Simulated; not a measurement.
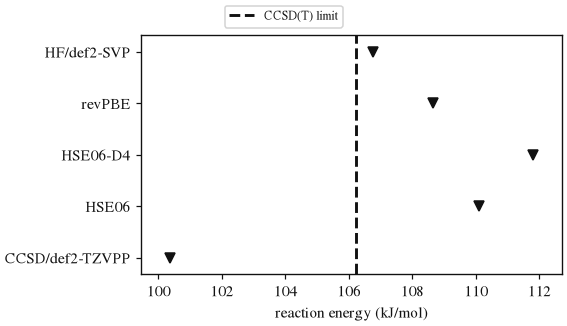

Electronic reaction energy of CH₅ClSeSi (C[Se][SiH2]Cl) + C₂H₆ (CC) → C₃H₈Se (CC[Se]C) + SiH₃Cl ([SiH3]Cl) (SMILES in brackets) at several levels (functionals in def2-TZVPP unless a basis is named), isolated molecules at PBE0-D4 triple-zeta geometries, minima by their frequencies, no zero-point or thermal terms. The line is frozen-core CCSD(T) at the basis limit (MP2 extrapolated from triple and quadruple zeta, plus CCSD(T) less MP2 in a smaller set). No dispersion term is added to revPBE and HSE06. The distance of HF/def2-SVP and CCSD/def2-TZVPP to the limit includes basis error. The limit lies 5.6 kJ/mol from CCSD(T)/def2-TZVPP, so the line itself is uncertain by a part of that.

Question: What do zero-point energy and temperature add?

Answer: Zero-point change −6.5 kJ/mol; at 298.15 K and 1 bar the CCSD(T) limit plus thermal terms gives an enthalpy of reaction of 98.7 and a free energy of 97.8 kJ/mol (harmonic PBE0-D4 modes, ideal gas).

Question: What range do the values span, the line included?

Answer: From 100.4 kJ/mol (CCSD/def2-TZVPP) to 111.8 kJ/mol (HSE06-D4).

Known limits of this run: no scalar relativity up to krypton; outer-core shells are correlated without core-valence functions, which makes the correlated values less sure; one conformer of each flexible molecule.
